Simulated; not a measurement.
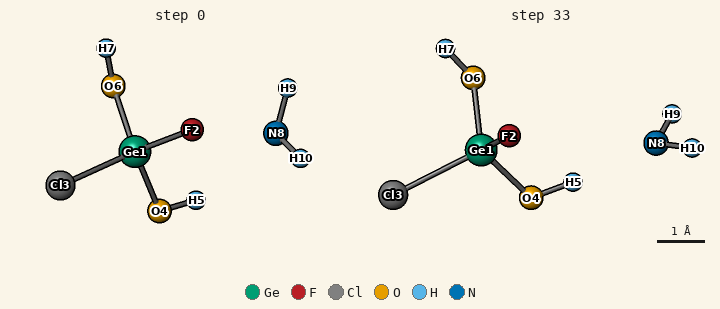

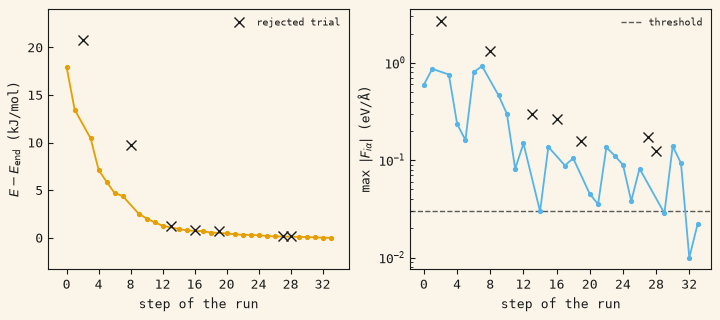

First and last geometry of a relaxation of GeNH4O2ClF (multiplicity 2), with the history of the run. Style: ball-and-stick. Shown at a tilt.

The run was meant to prepare an end point of a later path (reaction) calculation, from a guessed geometry; whether the relaxed structure still is that end point isn't judged here.

All numbers below come from UHF/def2-SVP. Settings: collinear spin; force threshold 0.03 eV/Å; at most 50 steps.

Read the history and describe the run.

It converged. After 26 accepted moves (33 points after the start) the energy has fallen by 17.9 kJ/mol. The largest force component goes from 0.6 to 0.022 eV/Å. The line search rejected the trial steps at points 2, 8, 13, 16, 19, 27, 28 of the run, counted from 0. The forces were under the threshold at step 14 (counted from 0), but the run went on from there. The atom that moves furthest after the best rigid fit is H9 (1.41 Å). By element the largest moves are H 1.41 Å, F 1.15 Å, Cl 0.98 Å, N 0.55 Å, O 0.52 Å, Ge 0.35 Å. Among the contacts that change: Ge1–F2 1.699 → 1.712 Å, Ge1–O4 1.716 → 1.706 Å, O4–H5 0.955 → 0.960 Å. Bond angles that change, for instance: Ge1–O4–H5 112.8° → 116.3°. The run took 2.9 min on 4 threads of Intel(R) Xeon(R) Platinum 8259CL CPU @ 2.50GHz (Skylake/Cascade Lake), with other jobs on the host, peak memory 0.52 GiB.

| step | E − E(0), kJ/mol | largest force component, eV/Å | note |
| --- | --- | --- | --- |
| 0 | 0.00 | 0.5985 |  |
| 1 | -4.45 | 0.8667 |  |
| 2 | 2.83 | 2.7139 | rejected |
| 3 | -7.47 | 0.7585 |  |
| 4 | -10.78 | 0.2351 |  |
| 5 | -12.03 | 0.1611 |  |
| 6 | -13.22 | 0.8017 |  |
| 7 | -13.51 | 0.9260 |  |
| 8 | -8.17 | 1.3156 | rejected |
| 9 | -15.37 | 0.4622 |  |
| 10 | -15.88 | 0.2996 |  |
| 11 | -16.28 | 0.0817 |  |
| 12 | -16.64 | 0.1484 |  |
| 14 | -16.97 | 0.0298 |  |
| 15 | -17.13 | 0.1369 |  |
| 16 | -17.12 | 0.2669 | rejected |
| 17 | -17.21 | 0.0881 |  |
| 18 | -17.35 | 0.1047 |  |
| 20 | -17.44 | 0.0449 |  |
| 21 | -17.53 | 0.0353 |  |
| 22 | -17.58 | 0.1353 |  |
| 23 | -17.62 | 0.1113 |  |
| 25 | -17.72 | 0.0380 |  |
| 26 | -17.75 | 0.0820 |  |
| 27 | -17.72 | 0.1742 | rejected |
| 28 | -17.75 | 0.1230 | rejected |
| 29 | -17.81 | 0.0285 |  |
| 31 | -17.86 | 0.0930 |  |
| 32 | -17.89 | 0.0100 |  |
| 33 | -17.91 | 0.0220 |  |

Limits of the set-up: the start holds two separate molecules, 2.4 Å apart at their closest, whose relative position is a soft coordinate and is computed without a dispersion correction; Hartree-Fock leaves out electron correlation.
